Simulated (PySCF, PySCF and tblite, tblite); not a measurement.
# C5H8F4: telling isomers apart by computed NMR

Can the signals of one isomer of C5H8F4 be assigned among several candidates?

Programs: PySCF 2.14.0 with density-fitted response routines of our own, and tblite 0.8.0. All values are computed, except where a source is named. Atoms count from 0 throughout.

## (1) The molecule as given

17 atoms, charge 0, multiplicity 1; geometry from: MMFF94s geometry. This is the first candidate.

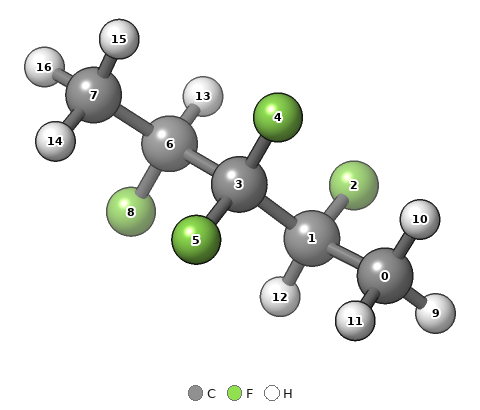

The starting geometry (carbon grey, fluorine green, hydrogen white), atoms numbered.

## (2) GFN2-xTB relaxation, isomer A, conformer 1

What the job is given:

```
{"job": {"xc": "GFN2-xTB", "basis": "xTB", "kind": "relax"}, "charge": 0, "multiplicity": 1}
C      2.445200     0.724800    -0.015600
C      1.331600    -0.314900    -0.040400
F      1.490600    -1.064200    -1.164800
C     -0.054700     0.313000    -0.006200
F     -0.191200     1.195100    -1.010900
F     -0.204200     1.021200     1.148800
C     -1.149800    -0.746100    -0.102700
C     -2.533300    -0.140800     0.021200
F     -1.001100    -1.664800     0.907600
H      3.413000     0.241000    -0.045900
H      2.367400     1.374700    -0.895700
H      2.382800     1.344100     0.887200
H      1.465900    -0.991400     0.832600
H     -1.068700    -1.289100    -1.051700
H     -2.675700     0.352500     0.989300
H     -2.728400     0.586600    -0.763100
H     -3.296300    -0.929500    -0.045900
```

On the command line:

```console
> OMP_NUM_THREADS=1 python ens_run.py task.json out
```

The driver reads the study from task.json and runs its stages one after another.

Log:

```text
step      E/eV     max force
  0    -917.70941    1.568
  1    -917.76823    0.486
  2    -917.78245    0.185
  3    -917.78617    0.144
  4    -917.78855    0.095
  5    -917.78948    0.069
  6    -917.79024    0.070
  7    -917.79099    0.069
  8    -917.79155    0.054
  9    -917.79180    0.028
 10    -917.79180    0.028
 11    -917.79187    0.026
 12    -917.79212    0.036
 13    -917.79221    0.037
 14    -917.79238    0.022
 15    -917.79249    0.024
 16    -917.79263    0.026
 17    -917.79276    0.030
 18    -917.79288    0.024
 19    -917.79299    0.029
 20    -917.79311    0.030
 21    -917.79322    0.025
 22    -917.79332    0.022
 23    -917.79339    0.025
 24    -917.79347    0.025
 25    -917.79357    0.033
 26    -917.79371    0.041
 27    -917.79387    0.035
 28    -917.79402    0.037
 29    -917.79416    0.032
 30    -917.79426    0.025
 31    -917.79432    0.016
 32    -917.79436    0.013
 33    -917.79439    0.014
 34    -917.79442    0.017
 35    -917.79445    0.012
 36    -917.79447    0.014
 37    -917.79449    0.014
 38    -917.79451    0.015
 39    -917.79454    0.016
 40    -917.79455    0.011
 41    -917.79457    0.010
 42    -917.79459    0.013
 43    -917.79462    0.017
 44    -917.79466    0.019
 45    -917.79470    0.016
 46    -917.79473    0.013
 47    -917.79476    0.013
 48    -917.79480    0.018
 49    -917.79487    0.023
 50    -917.79495    0.026
 51    -917.79503    0.019
 52    -917.79506    0.013
 53    -917.79508    0.012
 54    -917.79510    0.009
 55    -917.79511    0.009
 56    -917.79512    0.007
 57    -917.79513    0.005
 58    -917.79513    0.005
 59    -917.79513    0.006
 60    -917.79514    0.007
 61    -917.79515    0.008
 62    -917.79516    0.007
 63    -917.79517    0.008
 64    -917.79518    0.009
 65    -917.79519    0.010
 66    -917.79521    0.011
 67    -917.79522    0.009
 68    -917.79523    0.008
 69    -917.79524    0.007
 70    -917.79525    0.008
 71    -917.79525    0.006
 72    -917.79526    0.008
 73    -917.79527    0.008
 74    -917.79528    0.005
 75    -917.79528    0.004
```

Relaxing gained 0.086 eV and moved the atoms by 0.07 Å on average (rms).

GFN2-xTB relaxation, isomer A, conformer 2:

What the job is given:

```
{"job": {"xc": "GFN2-xTB", "basis": "xTB", "kind": "relax"}, "charge": 0, "multiplicity": 1}
C      1.672200     1.092200     0.260100
C      1.027900     0.305500    -0.878000
F      0.186100     1.122100    -1.534400
C      0.307400    -0.959900    -0.432300
F      1.218000    -1.807200     0.165400
F     -0.127000    -1.636500    -1.539300
C     -0.874000    -0.796800     0.523400
C     -2.015100     0.027200    -0.027800
F     -0.462400    -0.222200     1.693600
H      2.313300     0.469600     0.880900
H      2.255400     1.915100    -0.153200
H      0.898100     1.552500     0.898400
H      1.811100     0.021100    -1.570400
H     -1.246600    -1.795500     0.786700
H     -2.872600     0.002900     0.662300
H     -1.745200     1.076400    -0.121700
H     -2.353600    -0.354500    -0.998600
```

Log:

```text
step      E/eV     max force
  0    -917.64382    1.370
  1    -917.70524    0.409
  2    -917.71773    0.245
  3    -917.72279    0.178
  4    -917.72615    0.103
  5    -917.72775    0.081
  6    -917.72904    0.091
  7    -917.73036    0.095
  8    -917.73158    0.074
  9    -917.73236    0.061
 10    -917.73283    0.062
 11    -917.73325    0.052
 12    -917.73365    0.041
 13    -917.73393    0.032
 14    -917.73393    0.032
 15    -917.73402    0.026
 16    -917.73413    0.020
 17    -917.73417    0.021
 18    -917.73422    0.014
 19    -917.73424    0.011
 20    -917.73426    0.010
 21    -917.73428    0.009
 22    -917.73429    0.008
 23    -917.73430    0.008
 24    -917.73431    0.008
 25    -917.73432    0.008
 26    -917.73433    0.008
 27    -917.73434    0.009
 28    -917.73435    0.009
 29    -917.73436    0.008
 30    -917.73437    0.007
 31    -917.73438    0.007
 32    -917.73439    0.008
 33    -917.73440    0.010
 34    -917.73442    0.010
 35    -917.73444    0.011
 36    -917.73448    0.017
 37    -917.73453    0.021
 38    -917.73459    0.021
 39    -917.73465    0.020
 40    -917.73471    0.022
 41    -917.73479    0.029
 42    -917.73489    0.033
 43    -917.73500    0.027
 44    -917.73507    0.018
 45    -917.73511    0.012
 46    -917.73513    0.010
 47    -917.73515    0.010
 48    -917.73517    0.008
 49    -917.73518    0.009
 50    -917.73520    0.009
 51    -917.73521    0.009
 52    -917.73523    0.009
 53    -917.73524    0.009
 54    -917.73526    0.011
 55    -917.73528    0.012
 56    -917.73532    0.015
 57    -917.73536    0.013
 58    -917.73539    0.012
 59    -917.73540    0.010
 60    -917.73542    0.007
 61    -917.73543    0.008
 62    -917.73544    0.008
 63    -917.73546    0.012
 64    -917.73548    0.014
 65    -917.73551    0.012
 66    -917.73554    0.011
 67    -917.73556    0.011
 68    -917.73558    0.013
 69    -917.73561    0.015
 70    -917.73566    0.018
 71    -917.73572    0.023
 72    -917.73579    0.018
 73    -917.73584    0.015
 74    -917.73587    0.010
 75    -917.73589    0.014
 76    -917.73591    0.009
 77    -917.73594    0.007
 78    -917.73596    0.006
 79    -917.73597    0.006
 80    -917.73597    0.005
 81    -917.73598    0.006
 82    -917.73598    0.005
 83    -917.73599    0.005
 84    -917.73599    0.005
 85    -917.73600    0.005
 86    -917.73600    0.005
 87    -917.73601    0.005
 88    -917.73601    0.004
 89    -917.73602    0.004
```

Gain 0.092 eV; displacement 0.15 Å root mean square.

## (3) Shieldings, isomer A, conformer 1: PBE0/pcSseg-1

What the job is given:

```
{"job": {"xc": "PBE0", "basis": "pcSseg-1", "kind": "nmr", "pop": true}, "charge": 0, "multiplicity": 1}
C      2.445879     0.742646    -0.034309
C      1.361747    -0.318189     0.013868
F      1.467990    -1.152080    -1.077081
C     -0.051360     0.294742     0.002401
F     -0.176118     1.197024    -1.008799
F     -0.209682     1.018326     1.144138
C     -1.176071    -0.747700    -0.140903
C     -2.552921    -0.135531     0.040350
F     -0.965969    -1.725138     0.806381
H      3.421115     0.264223    -0.034588
H      2.340632     1.336545    -0.939234
H      2.359020     1.389445     0.833881
H      1.445100    -0.953443     0.904578
H     -1.064183    -1.229799    -1.120133
H     -2.630998     0.312367     1.028337
H     -2.712589     0.628145    -0.715234
H     -3.308589    -0.909551    -0.059864
```

Log:

```text
coarse grid: 14736 points
cycle   1  E = -593.8372058499  dE =  1.054e+00  |g| = 9.366e-01  |ddm| = 3.427e+00
cycle   2  E = -593.6749477747  dE =  1.623e-01  |g| = 1.409e+00  |ddm| = 1.326e+00
cycle   3  E = -593.9825268993  dE = -3.076e-01  |g| = 8.064e-02  |ddm| = 8.449e-01
cycle   4  E = -593.9836116066  dE = -1.085e-03  |g| = 3.840e-02  |ddm| = 7.362e-02
cycle   5  E = -593.9839442217  dE = -3.326e-04  |g| = 5.543e-03  |ddm| = 2.950e-02
cycle   6  E = -593.9839503735  dE = -6.152e-06  |g| = 1.655e-03  |ddm| = 5.629e-03
final grid: 145432 points
cycle   7  E = -594.0647001925  dE = -7.101e-05  |g| = 9.704e-03  |ddm| = 3.345e-02
cycle   8  E = -594.0646872570  dE =  1.294e-05  |g| = 1.339e-02  |ddm| = 1.538e-02
cycle   9  E = -594.0647199839  dE = -3.273e-05  |g| = 1.222e-03  |ddm| = 8.092e-03
cycle  10  E = -594.0647202391  dE = -2.552e-07  |g| = 3.006e-04  |ddm| = 1.020e-03
cycle  11  E = -594.0647202553  dE = -1.622e-08  |g| = 5.486e-05  |ddm| = 2.049e-04
cycle  12  E = -594.0647202559  dE = -6.055e-10  |g| = 1.962e-05  |ddm| = 5.999e-05
converged SCF energy = -594.0647202559

GIAO shielding tensors (ppm)
atom      isotropic    diamagn.    paramagn.     s11        s22        s33       span
  0 C      172.179     246.871     -74.692    156.815    171.647    188.077     31.262
  1 C       96.858     244.594    -147.736     62.996     82.204    145.375     82.379
  2 F      400.181     474.649     -74.468    372.207    394.551    433.784     61.576
  3 C       61.399     246.022    -184.623     55.142     56.171     72.885     17.743
  4 F      325.699     476.672    -150.974    231.897    345.953    399.246    167.349
  5 F      325.657     476.743    -151.086    231.794    345.962    399.213    167.419
  6 C       96.874     244.494    -147.620     63.036     82.216    145.370     82.335
  7 C      172.171     246.858     -74.688    156.816    171.625    188.071     31.255
  8 F      400.134     474.755     -74.621    372.103    394.427    433.872     61.769
  9 H       30.105      27.217       2.888     25.872     27.452     36.992     11.120
 10 H       29.842      29.159       0.682     25.237     29.344     34.944      9.706
 11 H       30.362      28.923       1.439     25.225     29.231     36.631     11.406
 12 H       26.499      30.853      -4.354     24.966     26.184     28.347      3.381
 13 H       26.500      30.810      -4.310     24.961     26.191     28.349      3.389
 14 H       29.841      29.183       0.658     25.242     29.330     34.950      9.708
 15 H       30.363      28.884       1.479     25.229     29.225     36.635     11.406
 16 H       30.101      27.207       2.894     25.865     27.452     36.986     11.121
```

It took 43 s on 1 thread of Arm Neoverse V1, shared host; peak memory 1.1 GiB.

This run: HOMO -9.14 eV, LUMO 1.67 eV; dipole 0.48 D.

## (4) Shieldings, isomer A, conformer 2: PBE0/pcSseg-1

What the job is given:

```
{"job": {"xc": "PBE0", "basis": "pcSseg-1", "kind": "nmr", "pop": false}, "charge": 0, "multiplicity": 1}
C      1.795099     1.067950     0.281227
C      1.047918     0.374043    -0.843631
F      0.164841     1.250341    -1.430811
C      0.281869    -0.887434    -0.396012
F      1.191068    -1.728124     0.176874
F     -0.148797    -1.556352    -1.504481
C     -0.929094    -0.746735     0.548640
C     -2.119851    -0.048427    -0.083453
F     -0.538470    -0.073333     1.682815
H      2.451136     0.359507     0.777787
H      2.387989     1.878551    -0.134088
H      1.098102     1.478054     1.006265
H      1.734548     0.053278    -1.639741
H     -1.189128    -1.764635     0.871909
H     -2.959316    -0.085155     0.605758
H     -1.884300     0.990333    -0.296343
H     -2.390609    -0.549833    -1.007579
```

Log:

```text
coarse grid: 14736 points
cycle   1  E = -593.8318375250  dE =  1.053e+00  |g| = 9.404e-01  |ddm| = 3.397e+00
cycle   2  E = -593.6693699852  dE =  1.625e-01  |g| = 1.412e+00  |ddm| = 1.355e+00
cycle   3  E = -593.9783697737  dE = -3.090e-01  |g| = 8.732e-02  |ddm| = 8.707e-01
cycle   4  E = -593.9796744109  dE = -1.305e-03  |g| = 4.063e-02  |ddm| = 8.444e-02
cycle   5  E = -593.9800493579  dE = -3.749e-04  |g| = 5.109e-03  |ddm| = 3.133e-02
cycle   6  E = -593.9800545636  dE = -5.206e-06  |g| = 1.407e-03  |ddm| = 5.099e-03
final grid: 145432 points
cycle   7  E = -594.0612234002  dE = -6.252e-05  |g| = 9.708e-03  |ddm| = 2.882e-02
cycle   8  E = -594.0612082725  dE =  1.513e-05  |g| = 1.380e-02  |ddm| = 1.539e-02
cycle   9  E = -594.0612427594  dE = -3.449e-05  |g| = 1.114e-03  |ddm| = 8.532e-03
cycle  10  E = -594.0612429744  dE = -2.150e-07  |g| = 3.056e-04  |ddm| = 9.261e-04
cycle  11  E = -594.0612429916  dE = -1.722e-08  |g| = 4.946e-05  |ddm| = 2.147e-04
cycle  12  E = -594.0612429921  dE = -4.979e-10  |g| = 1.470e-05  |ddm| = 5.529e-05
converged SCF energy = -594.0612429921

GIAO shielding tensors (ppm)
atom      isotropic    diamagn.    paramagn.     s11        s22        s33       span
  0 C      168.306     249.269     -80.963    153.782    167.149    183.985     30.203
  1 C       90.276     242.681    -152.405     61.357     77.129    132.341     70.984
  2 F      392.777     475.648     -82.871    366.671    392.991    418.668     51.997
  3 C       61.358     246.403    -185.045     50.365     57.068     76.640     26.275
  4 F      303.491     475.149    -171.659    216.973    328.905    364.595    147.621
  5 F      303.468     474.871    -171.404    216.735    329.017    364.652    147.917
  6 C       90.244     242.320    -152.075     61.346     77.096    132.290     70.943
  7 C      168.288     249.188     -80.900    153.750    167.133    183.982     30.233
  8 F      392.779     475.982     -83.203    366.558    393.076    418.705     52.147
  9 H       30.217      29.661       0.557     25.601     29.331     35.720     10.120
 10 H       30.130      27.954       2.176     26.099     27.331     36.960     10.862
 11 H       29.589      30.647      -1.058     24.600     30.422     33.746      9.146
 12 H       26.502      29.086      -2.584     24.864     25.654     28.988      4.124
 13 H       26.501      29.169      -2.668     24.867     25.654     28.982      4.115
 14 H       30.129      28.005       2.124     26.098     27.330     36.960     10.863
 15 H       29.591      30.520      -0.930     24.610     30.418     33.745      9.135
 16 H       30.215      29.501       0.715     25.591     29.345     35.710     10.120
```

Wall time 37 s (1 thread of Arm Neoverse V1, shared host); peak memory 1.1 GiB.

This run: HOMO -9.04 eV, LUMO 1.42 eV; dipole 0.34 D.

## (5) The ensemble, isomer A: properties at PBE0/pcSseg-1

What the job is given:

```
{"job": {"study": "conf", "smiles": "C[C@H](F)C(F)(F)[C@H](C)F", "search": {"seed": 6957, "n_embed": 200, "ff_keep": 30, "window": 2.5, "nmax": 7, "temps": [250, 298.15, 350], "t_ref": 298.15, "order": 0.0005}, "level": {"nmr": {"xc": "PBE0", "basis": "pcSseg-1"}}, "kind": "conf"}, "charge": 0, "multiplicity": 1}
C      2.445879     0.742646    -0.034309
C      1.361747    -0.318189     0.013868
F      1.467990    -1.152080    -1.077081
C     -0.051360     0.294742     0.002401
F     -0.176118     1.197024    -1.008799
F     -0.209682     1.018326     1.144138
C     -1.176071    -0.747700    -0.140903
C     -2.552921    -0.135531     0.040350
F     -0.965969    -1.725138     0.806381
H      3.421115     0.264223    -0.034588
H      2.340632     1.336545    -0.939234
H      2.359020     1.389445     0.833881
H      1.445100    -0.953443     0.904578
H     -1.064183    -1.229799    -1.120133
H     -2.630998     0.312367     1.028337
H     -2.712589     0.628145    -0.715234
H     -3.308589    -0.909551    -0.059864
```

Log:

```text
conformer  sym    E(xTB)   E(DFT)   G(298.15 K)  weight  dipole/D
    1     C2      0.000    0.000    0.000   0.9615    0.477
    2     C2      1.367    1.845    1.907   0.0385    0.335

mean shielding (ppm) by class
class atoms           250 K   298.15 K      350 K
  0 C  0,7          172.096    172.026    171.934
  1 C  1,6           96.731     96.612     96.456
  2 F  2,8          400.007    399.874    399.699
  3 C  3             61.398     61.398     61.397
  4 F  4,5          325.224    324.824      324.3
  5 H  9,10,11         30.1     30.098     30.095
  6 H  12,13           26.5       26.5       26.5
```

The search (ETKDG and KDG, MMFF94s, GFN2-xTB) embedded 200 structures, kept 6 distinct ones after the force field and 5 after xTB; 2 were carried on (window 2.5 kcal/mol at the search's own energies). Energies: PBE0/pcSseg-1 with D3(BJ).

Conformer by conformer (298 K):

```csv
no.,group,mirror pair,ΔE xTB,ΔE DFT,ΔG,weight (%),μ (D),F2–C1–C3–F4 (°),F4–C3–C6–F8 (°),"A, B, C (GHz)"
1,C2,no,0.00,0.00,0.00,96.2,0.48,-71,174,"2.29, 1.30, 1.10"
2,C2,no,1.37,1.84,1.91,3.8,0.34,180,68,"1.70, 1.46, 1.41"
```

Energies in kcal/mol. ΔG holds xTB vibrations and rotation, symmetry numbers and mirror pairs.

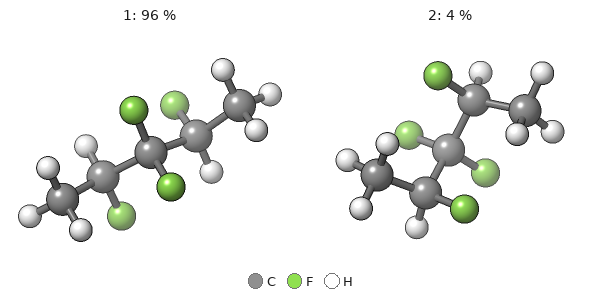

Conformers, most populated first.

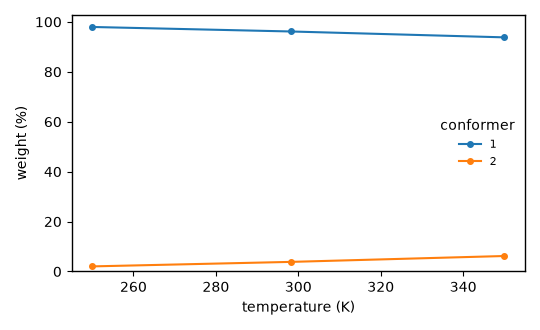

Weights against temperature.

How the weights hang on the way they are made:

```csv
scheme,1,2,mean μ (D)
DFT free energy,96,4,0.47
"DFT energy, symmetry counted",96,4,0.47
DFT energy alone,96,4,0.47
"xTB energy, symmetry counted",91,9,0.46
xTB free energy,92,8,0.47
lowest conformer only,100,0,0.48
equal weights,50,50,0.41
conformers found from three starts alone,100,0,0.48
```

Shifts against references run at the same level (1H TMS 31.72, 19F CFCl3 170.9, 13C TMS 186.9 ppm of shielding), by class of atoms, at 298 K:

```csv
atoms,environment,no. 1,no. 2,average
C3,fully substituted sp3 carbon bonded to 2 F,125.5,125.6,125.5
"C1, C6",sp3 CH bonded to F,90.1,96.7,90.3
"C0, C7",methyl carbon,14.8,18.6,14.9
"H12, H13",hydrogen on an sp3 CH bonded to F,5.22,5.21,5.22
"H9, H10, H11 and 3 more",hydrogen on a methyl carbon,1.61,1.74,1.62
"F4, F5",fluorine of a CF2 group,-154.7,-132.5,-153.9
"F2, F8",fluorine on an sp3 carbon,-229.2,-221.8,-228.9
```

Effective distances for nuclear Overhauser effects, ⟨r⁻⁶⟩^(−1/6) as a mean over all pairs of two classes, so longer than the nearest pair where a class holds remote atoms (Å): H9···H12 2.93.

[end of part 1 of 4]
